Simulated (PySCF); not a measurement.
**C$_{2}$H$_{5}$NO (charge +1): geometry relaxation (part 1 of 2)**

System: C$_{2}$H$_{5}$NO (Acetaldoxime), charge +1, multiplicity 2.
Method: HF/6-31G*, UHF (PySCF 2.14.0).

The atoms were displaced at random from an optimised geometry. The geometry is that of the parent species in another charge or spin state.

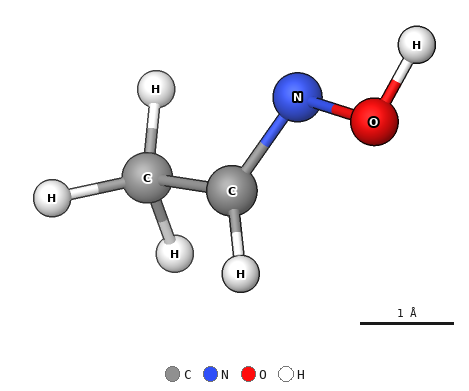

The input geometry (ball-and-stick view, seen at a tilt).

The input (calc.py)
```python
from pyscf import gto, symm
from pyscf.hessian import thermo
from pyscf.geomopt.geometric_solver import kernel as optimise

mol = gto.M(
    atom=[
    ('C', (-0.994484, 0.592671, 0.729089)),
    ('C', (-0.187441, -0.239620, -0.228966)),
    ('N', (1.090851, -0.148104, -0.170920)),
    ('O', (1.725380, -0.941242, -1.130878)),
    ('H', (-1.646201, -0.064596, 1.323929)),
    ('H', (-0.369907, 1.218426, 1.335486)),
    ('H', (-1.689148, 1.239680, 0.086760)),
    ('H', (-0.624063, -0.885694, -0.957559)),
    ('H', (2.649361, -0.747123, -0.962342)),
],
    charge=1,
    verbose=3,
    spin=1,
    basis='6-31g*',
    max_memory=1860,
)

myscf = mol.UHF()
myscf.conv_tol = 1e-10
myscf = myscf.newton()
converged, mol_eq = optimise(myscf, maxsteps=80)
print('converged:', converged)
print(mol_eq.tostring())

myscf.reset(mol_eq)
mol = mol_eq
myscf.kernel()
energy = myscf.e_tot
print(f'total energy: {energy:.8f} hartree')
hess = myscf.Hessian().kernel()
modes = thermo.harmonic_analysis(mol, hess)
thermo.dump_normal_mode(mol, modes)
symm.geom.TOLERANCE = 1e-3  # for the symmetry number
th = thermo.thermo(myscf, modes['freq_au'], 298.15, 101325)
thermo.dump_thermo(mol, th)
```

Hardware: 1 thread of Arm Neoverse V1, 24 GiB of memory available, shared host.

Command:
```bash
OMP_NUM_THREADS=1 python calc.py
```

The program's output
```
#|     Arguments passed to driver run_optimizer():      |#
customengine              <pyscf.geomopt.geometric_solver.PySCFEngine object>
maxiter                   80
----------------------------------------------------------
Custom engine selected.
Bonds will be generated from interatomic distances less than 1.20 times sum of covalent radii
27 internal coordinates being used (instead of 27 Cartesians)
Internal coordinate system (atoms numbered from 1):
Distance 1-2
Distance 1-5
Distance 1-6
Distance 1-7
Distance 2-3
Distance 2-8
Distance 3-4
Distance 4-9
Angle 2-1-5
Angle 2-1-6
Angle 2-1-7
Angle 5-1-6
Angle 5-1-7
Angle 6-1-7
Angle 1-2-8
Angle 3-2-8
Angle 2-3-4
Angle 3-4-9
Out-of-Plane 2-1-3-8
Dihedral 5-1-2-3
Dihedral 5-1-2-8
Dihedral 6-1-2-3
Dihedral 6-1-2-8
Dihedral 7-1-2-3
Dihedral 7-1-2-8
Dihedral 1-2-3-4
Dihedral 8-2-3-4
Dihedral 2-3-4-9
Translation-X 1-9
Translation-Y 1-9
Translation-Z 1-9
Rotation-A 1-9
Rotation-B 1-9
Rotation-C 1-9
<class 'geometric.internal.Distance'> : 8
<class 'geometric.internal.Angle'> : 10
<class 'geometric.internal.OutOfPlane'> : 1
<class 'geometric.internal.Dihedral'> : 9
<class 'geometric.internal.TranslationX'> : 1
<class 'geometric.internal.TranslationY'> : 1
<class 'geometric.internal.TranslationZ'> : 1
<class 'geometric.internal.RotationA'> : 1
<class 'geometric.internal.RotationB'> : 1
<class 'geometric.internal.RotationC'> : 1
> ===== Optimization Info: ====
> Job type: Energy minimization
> Maximum number of optimization cycles: 80
> Initial / maximum trust radius (Angstrom): 0.100 / 0.300
> Convergence Criteria:
> Will converge when all 5 criteria are reached:
>  |Delta-E| < 1.00e-06
>  RMS-Grad  < 3.00e-04
>  Max-Grad  < 4.50e-04
>  RMS-Disp  < 1.20e-03
>  Max-Disp  < 1.80e-03
> === End Optimization Info ===

Geometry optimization cycle 1
Cartesian coordinates (Angstrom)
 Atom        New coordinates             dX        dY        dZ
   C  -0.994484   0.592671   0.729089    0.000000  0.000000  0.000000
   C  -0.187441  -0.239620  -0.228966    0.000000  0.000000  0.000000
   N   1.090851  -0.148104  -0.170920    0.000000  0.000000  0.000000
   O   1.725380  -0.941242  -1.130878    0.000000  0.000000  0.000000
   H  -1.646201  -0.064596   1.323929    0.000000  0.000000  0.000000
   H  -0.369907   1.218426   1.335486    0.000000  0.000000  0.000000
   H  -1.689148   1.239680   0.086760    0.000000  0.000000  0.000000
   H  -0.624063  -0.885694  -0.957559    0.000000  0.000000  0.000000
   H   2.649361  -0.747123  -0.962342    0.000000  0.000000  0.000000

WARN: Mole.unit (angstrom) is changed to Bohr

WARN: HOMO -0.263531135380874 >= LUMO -0.263531135380874

converged SCF energy = -207.551538845898  <S^2> = 0.77692992  2S+1 = 2.026751
--------------- SecondOrderUHF_Scanner gradients ---------------
         x                y                z
0 C     0.0240851277    -0.0017031207     0.0336939377
1 C     0.0256049647    -0.0030384560    -0.0057753279
2 N    -0.0687292958     0.0265234540     0.0354976676
3 O     0.0550356777    -0.0410199872    -0.0506127498
4 H    -0.0070347972    -0.0059813050     0.0043999176
5 H    -0.0027374588    -0.0008933903    -0.0045114670
6 H    -0.0201651378     0.0188822922    -0.0200916211
7 H     0.0087813966     0.0048611652     0.0044536654
8 H    -0.0148404771     0.0023693478     0.0029459776
----------------------------------------------
cycle 1: E = -207.551538846  dE = -207.552  norm(grad) = 0.134284
Step    0 : Gradient = 4.476e-02/8.528e-02 (rms/max) Energy = -207.5515388459
Hessian Eigenvalues: 2.30000e-02 2.30000e-02 2.30000e-02 ... 4.60249e-01 5.56725e-01 7.21818e-01

Geometry optimization cycle 2
Cartesian coordinates (Angstrom)
 Atom        New coordinates             dX        dY        dZ
   C  -1.000287   0.587293   0.700473   -0.005803 -0.005378 -0.028616
   C  -0.128537  -0.189862  -0.200629    0.058904  0.049758  0.028337
   N   1.169913  -0.077732  -0.138569    0.079062  0.070372  0.032351
   O   1.613503  -0.894162  -1.067305   -0.111877  0.047080  0.063573
   H  -1.624367  -0.098310   1.262864    0.021834 -0.033714 -0.061065
   H  -0.426057   1.229249   1.350017   -0.056150  0.010823  0.014531
   H  -1.668200   1.175592   0.081710    0.020948 -0.064088 -0.005050
   H  -0.565255  -0.859346  -0.927902    0.058808  0.026348  0.029657
   H   2.583636  -0.848324  -1.036061   -0.065725 -0.101201 -0.073719
converged SCF energy = -207.566604321822  <S^2> = 0.76236769  2S+1 = 2.0123297
--------------- SecondOrderUHF_Scanner gradients ---------------
         x                y                z
0 C    -0.0095046499     0.0004265324     0.0043759720
1 C     0.0458658923    -0.0096073428    -0.0133462933
2 N    -0.0270612518     0.0298226436     0.0339554035
3 O    -0.0169942354    -0.0230334192    -0.0256911056
4 H     0.0013888262     0.0017325261    -0.0019009282
5 H     0.0012103678     0.0000524643    -0.0022568392
6 H     0.0033158361    -0.0020231449     0.0016226736
7 H    -0.0028843264    -0.0002904107    -0.0007002268
8 H     0.0046635411     0.0029201512     0.0039413440
----------------------------------------------
cycle 2: E = -207.566604322  dE = -0.0150655  norm(grad) = 0.0826157
Step    1 : Displace = 9.254e-02/1.414e-01 (rms/max) Trust = 1.000e-01 (=) Grad = 2.754e-02/5.268e-02 (rms/max) E (change) = -207.5666043218 (-1.507e-02) Quality = 1.179
Hessian Eigenvalues: 2.29695e-02 2.30000e-02 2.30452e-02 ... 4.48708e-01 5.65683e-01 7.52546e-01

Geometry optimization cycle 3
Cartesian coordinates (Angstrom)
 Atom        New coordinates             dX        dY        dZ
   C  -1.004421   0.594838   0.690087   -0.004133  0.007545 -0.010386
   C  -0.170666  -0.192327  -0.208639   -0.042129 -0.002465 -0.008010
   N   1.168282  -0.116103  -0.187508   -0.001631 -0.038371 -0.048940
   O   1.671471  -0.881761  -1.037851    0.057968  0.012400  0.029454
   H  -1.621069  -0.085731   1.261488    0.003298  0.012579 -0.001376
   H  -0.419873   1.221455   1.351820    0.006185 -0.007794  0.001804
   H  -1.670922   1.182973   0.106320   -0.002723  0.007381  0.024610
   H  -0.641625  -0.863963  -0.917597   -0.076371 -0.004616  0.010304
   H   2.643171  -0.834982  -1.033522    0.059534  0.013341  0.002540
converged SCF energy = -207.569280648377  <S^2> = 0.76227899  2S+1 = 2.0122415
--------------- SecondOrderUHF_Scanner gradients ---------------
         x                y                z
0 C    -0.0175547748    -0.0000437508    -0.0151394114
1 C    -0.0047030316     0.0082711800     0.0089805952
2 N     0.0147923681    -0.0187065499    -0.0210007240
3 O    -0.0125367986     0.0213810681     0.0236308590
4 H     0.0033640148     0.0037011344    -0.0029236721
5 H     0.0016039780     0.0007616541     0.0009128528
6 H     0.0122414150    -0.0104751543     0.0106400224
7 H    -0.0051506661    -0.0009112474    -0.0004874774
8 H     0.0079434951    -0.0039783342    -0.0046130445
----------------------------------------------
cycle 3: E = -207.569280648  dE = -0.00267633  norm(grad) = 0.0585595
Step    2 : Displace = 4.820e-02/7.712e-02 (rms/max) Trust = 1.414e-01 (+) Grad = 1.952e-02/3.425e-02 (rms/max) E (change) = -207.5692806484 (-2.676e-03) Quality = 0.469
Hessian Eigenvalues: 2.29829e-02 2.30004e-02 2.30370e-02 ... 4.33061e-01 5.63745e-01 7.09141e-01

Geometry optimization cycle 4
Cartesian coordinates (Angstrom)
 Atom        New coordinates             dX        dY        dZ
   C  -0.986991   0.592261   0.692565    0.017430 -0.002577  0.002478
   C  -0.198252  -0.223917  -0.237194   -0.027586 -0.031590 -0.028556
   N   1.129947  -0.119875  -0.183542   -0.038335 -0.003772  0.003967
   O   1.677830  -0.887728  -1.044969    0.006359 -0.005967 -0.007118
   H  -1.610200  -0.075060   1.285446    0.010869  0.010670  0.023958
   H  -0.370697   1.205316   1.334050    0.049176 -0.016139 -0.017770
   H  -1.671582   1.211603   0.110833   -0.000660  0.028630  0.004513
   H  -0.652997  -0.894641  -0.951634   -0.011372 -0.030679 -0.034036
   H   2.637290  -0.783560  -0.980958   -0.005881  0.051423  0.052564
converged SCF energy = -207.570827340352  <S^2> = 0.76195441  2S+1 = 2.0119189
--------------- SecondOrderUHF_Scanner gradients ---------------
         x                y                z
0 C     0.0039256605     0.0003544586     0.0018480992
1 C    -0.0020614475    -0.0048076180    -0.0049669116
2 N    -0.0039834613     0.0050558025     0.0058778985
3 O     0.0006778360    -0.0024216883    -0.0026282245
4 H     0.0012605890    -0.0000824224    -0.0003268712
5 H    -0.0004295900     0.0009181727     0.0011631686
6 H    -0.0000493024     0.0008244038    -0.0009990598
7 H    -0.0016163330    -0.0001722523    -0.0001020670
8 H     0.0022760488     0.0003311433     0.0001339678
----------------------------------------------
cycle 4: E = -207.57082734  dE = -0.00154669  norm(grad) = 0.0131878
Step    3 : Displace = 4.324e-02/7.345e-02 (rms/max) Trust = 1.414e-01 (=) Grad = 4.396e-03/8.717e-03 (rms/max) E (change) = -207.5708273404 (-1.547e-03) Quality = 0.717
Hessian Eigenvalues: 2.29782e-02 2.29990e-02 2.30410e-02 ... 5.35488e-01 5.54906e-01 7.09124e-01

Geometry optimization cycle 5
Cartesian coordinates (Angstrom)
 Atom        New coordinates             dX        dY        dZ
   C  -1.009731   0.599303   0.704372   -0.022741  0.007042  0.011807
   C  -0.146737  -0.182960  -0.194932    0.051515  0.040957  0.042262
   N   1.182090  -0.121114  -0.187663    0.052142 -0.001239 -0.004122
   O   1.663468  -0.914652  -1.075382   -0.014361 -0.026924 -0.030413
   H  -1.636712  -0.091599   1.272114   -0.026512 -0.016539 -0.013332
   H  -0.440474   1.231780   1.366811   -0.069777  0.026464  0.032760
   H  -1.699466   1.198016   0.092403   -0.027884 -0.013587 -0.018430
   H  -0.581349  -0.856171  -0.915957    0.071648  0.038470  0.035677
   H   2.623260  -0.838204  -1.037166   -0.014030 -0.054644 -0.056209
converged SCF energy = -207.570225022132  <S^2> = 0.76172643  2S+1 = 2.0116923
--------------- SecondOrderUHF_Scanner gradients ---------------
         x                y                z
0 C    -0.0030213855    -0.0031315751     0.0022907408
1 C     0.0092647300     0.0066625019     0.0069837030
2 N    -0.0065171370     0.0003957577     0.0007372086
3 O     0.0057764252    -0.0086172128    -0.0097320561
4 H    -0.0018042128    -0.0004431179     0.0015654790
5 H     0.0002811301    -0.0009974191    -0.0011377674
6 H    -0.0049907188     0.0041130682    -0.0028561348
7 H     0.0027684386     0.0006710680     0.0005562837
8 H    -0.0017572696     0.0013469290     0.0015925433
----------------------------------------------
cycle 5: E = -207.570225022  dE = 0.000602318  norm(grad) = 0.0228649
Step    4 : Displace = 6.213e-02/8.884e-02 (rms/max) Trust = 1.414e-01 (=) Grad = 7.622e-03/1.422e-02 (rms/max) E (change) = -207.5702250221 (+6.023e-04) Quality = -0.817
Hessian Eigenvalues: 2.29850e-02 2.29986e-02 2.30383e-02 ... 5.54556e-01 6.20968e-01 7.18561e-01

Geometry optimization cycle 6
Cartesian coordinates (Angstrom)
 Atom        New coordinates             dX        dY        dZ
   C  -0.996585   0.594968   0.697158    0.013146 -0.004334 -0.007214
   C  -0.173181  -0.203376  -0.216984   -0.026444 -0.020416 -0.022051
   N   1.157281  -0.117263  -0.183607   -0.024808  0.003850  0.004056
   O   1.664668  -0.895587  -1.053982    0.001200  0.019066  0.021401
   H  -1.622471  -0.083755   1.276919    0.014241  0.007845  0.004805
   H  -0.402466   1.217885   1.348168    0.038009 -0.013895 -0.018643
   H  -1.681870   1.200451   0.102066    0.017596  0.002435  0.009663
   H  -0.615735  -0.876170  -0.935730   -0.034385 -0.019999 -0.019773
   H   2.624707  -0.812755  -1.009410    0.001446  0.025448  0.027756
converged SCF energy = -207.571141690377  <S^2> = 0.76179371  2S+1 = 2.0117591
--------------- SecondOrderUHF_Scanner gradients ---------------
         x                y                z
0 C    -0.0000988569    -0.0002979033     0.0005202096
1 C     0.0012045560    -0.0000138377    -0.0000958162
2 N     0.0017853712    -0.0009682864    -0.0011350643
3 O    -0.0016584902     0.0002759641     0.0003407273
4 H    -0.0002204885    -0.0002294842     0.0002943956
5 H    -0.0000330886    -0.0000813290    -0.0001423249
6 H    -0.0006197531     0.0006402323    -0.0005505501
7 H     0.0002247276     0.0000780490     0.0000600365
8 H    -0.0005839775     0.0005965952     0.0007083864
----------------------------------------------
cycle 6: E = -207.57114169  dE = -0.000916668  norm(grad) = 0.0035718
Step    5 : Displace = 3.230e-02/4.459e-02 (rms/max) Trust = 3.106e-02 (-) Grad = 1.191e-03/2.327e-03 (rms/max) E (change) = -207.5711416904 (-9.167e-04) Quality = 0.998
Hessian Eigenvalues: 2.29861e-02 2.29986e-02 2.30383e-02 ... 5.54434e-01 6.22291e-01 7.33632e-01

Geometry optimization cycle 7
Cartesian coordinates (Angstrom)
 Atom        New coordinates             dX        dY        dZ
   C  -0.996158   0.594755   0.696392    0.000427 -0.000214 -0.000766
   C  -0.179278  -0.206214  -0.219845   -0.006097 -0.002838 -0.002862
   N   1.150983  -0.116469  -0.182726   -0.006299  0.000794  0.000881
   O   1.670571  -0.893379  -1.051286    0.005903  0.002208  0.002695
   H  -1.622010  -0.081098   1.277951    0.000461  0.002657  0.001032
   H  -0.397243   1.215612   1.345332    0.005223 -0.002273 -0.002836
   H  -1.680381   1.201123   0.105275    0.001490  0.000672  0.003209
   H  -0.623575  -0.878947  -0.938051   -0.007840 -0.002777 -0.002321
   H   2.631439  -0.810984  -1.008442    0.006732  0.001771  0.000968
converged SCF energy = -207.571149738226  <S^2> = 0.76179599  2S+1 = 2.0117614
--------------- SecondOrderUHF_Scanner gradients ---------------
         x                y                z
0 C    -0.0004244325     0.0000762399    -0.0002520201
1 C    -0.0002832989     0.0003699141     0.0003780218
2 N    -0.0021976643     0.0010087643     0.0012316093
3 O     0.0019029407    -0.0006983555    -0.0008913231
4 H     0.0001538188     0.0001389747    -0.0001107720
5 H     0.0000267185     0.0000599513     0.0000098454
6 H     0.0004327242    -0.0003244401     0.0003161459
7 H    -0.0000938045    -0.0000322715    -0.0000257944
8 H     0.0004829981    -0.0005987772    -0.0006557128
----------------------------------------------
cycle 7: E = -207.571149738  dE = -8.04785e-06  norm(grad) = 0.00378964
Step    6 : Displace = 6.037e-03/8.646e-03 (rms/max) Trust = 4.393e-02 (+) Grad = 1.263e-03/2.714e-03 (rms/max) E (change) = -207.5711497382 (-8.048e-06) Quality = 0.241
Hessian Eigenvalues: 2.29652e-02 2.29994e-02 2.30339e-02 ... 5.76870e-01 6.38600e-01 7.84728e-01

Geometry optimization cycle 8
Cartesian coordinates (Angstrom)
 Atom        New coordinates             dX        dY        dZ
   C  -0.995591   0.594745   0.696303    0.000566 -0.000010 -0.000089
   C  -0.177839  -0.205935  -0.219619    0.001439  0.000279  0.000226
   N   1.152604  -0.116968  -0.183425    0.001621 -0.000499 -0.000698
   O   1.668112  -0.894317  -1.051405   -0.002459 -0.000938 -0.000119
   H  -1.621663  -0.081693   1.277480    0.000348 -0.000595 -0.000472
   H  -0.397473   1.215669   1.345820   -0.000230  0.000057  0.000488
   H  -1.680515   1.201223   0.104575   -0.000134  0.000099 -0.000700
   H  -0.621703  -0.878745  -0.937857    0.001872  0.000202  0.000194
   H   2.628415  -0.809579  -1.007272   -0.003023  0.001405  0.001170
converged SCF energy = -207.57116174384  <S^2> = 0.76180097  2S+1 = 2.0117664
--------------- SecondOrderUHF_Scanner gradients ---------------
         x                y                z
0 C    -0.0000310880    -0.0000134949    -0.0000132468
1 C    -0.0000285616    -0.0000036627    -0.0000363712
2 N     0.0000396250    -0.0000427131     0.0000163730
3 O    -0.0000513986     0.0000193091    -0.0000051240
4 H     0.0000335104     0.0000160531    -0.0000090509
5 H     0.0000065542     0.0000140653     0.0000016184
6 H     0.0000300452    -0.0000115982     0.0000133642
7 H    -0.0000091223    -0.0000082226     0.0000069315
8 H     0.0000104357     0.0000302639     0.0000255057
----------------------------------------------
cycle 8: E = -207.571161744  dE = -1.20056e-05  norm(grad) = 0.000122375
Step    7 : Displace = 1.838e-03/3.537e-03 (rms/max) Trust = 3.019e-03 (-) Grad = 4.079e-05/6.052e-05 (rms/max) E (change) = -207.5711617438 (-1.201e-05) Quality = 0.991
Hessian Eigenvalues: 2.29044e-02 2.29950e-02 2.30550e-02 ... 5.65061e-01 6.42945e-01 7.97931e-01

Geometry optimization cycle 9
Cartesian coordinates (Angstrom)
 Atom        New coordinates             dX        dY        dZ
   C  -0.995671   0.594776   0.696398   -0.000080  0.000031  0.000095
   C  -0.177577  -0.205555  -0.219575    0.000262  0.000380  0.000044
   N   1.152855  -0.116319  -0.183841    0.000252  0.000649 -0.000417
   O   1.668055  -0.894661  -1.051162   -0.000057 -0.000344  0.000243
   H  -1.621652  -0.081987   1.277403    0.000011 -0.000294 -0.000077
   H  -0.397889   1.215818   1.346083   -0.000416  0.000149  0.000264
   H  -1.680840   1.201069   0.104631   -0.000325 -0.000154  0.000056
   H  -0.621327  -0.878468  -0.937779    0.000376  0.000278  0.000077
   H   2.628393  -0.810276  -1.007558   -0.000022 -0.000697 -0.000286
converged SCF energy = -207.571161834394  <S^2> = 0.76179912  2S+1 = 2.0117645
--------------- SecondOrderUHF_Scanner gradients ---------------
         x                y                z
0 C    -0.0000068756    -0.0000003828     0.0000036820
1 C     0.0000166810    -0.0000003176    -0.0000108887
2 N     0.0000039703    -0.0000235728     0.0000010498
3 O    -0.0000055066     0.0000455402    -0.0000061224
4 H     0.0000019163    -0.0000041731     0.0000116054
5 H    -0.0000005486     0.0000036316    -0.0000020177
6 H    -0.0000098804     0.0000092603    -0.0000087401
7 H     0.0000031515    -0.0000073233     0.0000058100
8 H    -0.0000029079    -0.0000226624     0.0000056216
----------------------------------------------
cycle 9: E = -207.571161834  dE = -9.05539e-08  norm(grad) = 6.52397e-05
```

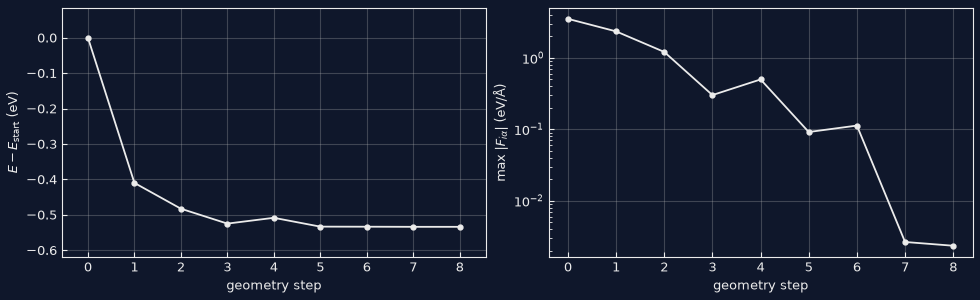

Progress of the relaxation, step by step (steps are counted from 0).

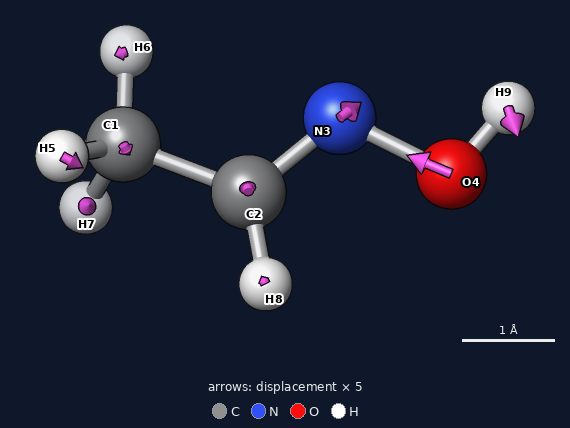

The starting structure with the displacements as pink arrows, magnified 5 times (ball-and-stick view, seen at a tilt). The two geometries are laid on each other by the best rigid fit. Over 8 geometry steps the energy falls by 0.534 eV. Largest force component: 3.5 eV/Å at the start, 0.0023 eV/Å at the end. The atom that moves furthest after the best rigid fit is O4 (0.11 Å). Largest moves by element: O 0.11 Å, H 0.08 Å, N 0.07 Å, C 0.04 Å. Among the contacts that change: N3–O4 1.398 → 1.274 Å, C1–H7 1.146 → 1.090 Å, C2–N3 1.283 → 1.334 Å, C1–C2 1.504 → 1.466 Å. Among the angles that change: N3–O4–H9 101.6° → 108.6°, C1–C2–N3 117.8° → 120.2°, C2–N3–O4 112.4° → 110.1°. (Atoms are counted from 1 in the order of the input.)

Run time: the PySCF run behind this (9 atoms in its input) took 61 s of wall time on one thread of Arm Neoverse V1. The machine was shared with other jobs, which can slow a run.
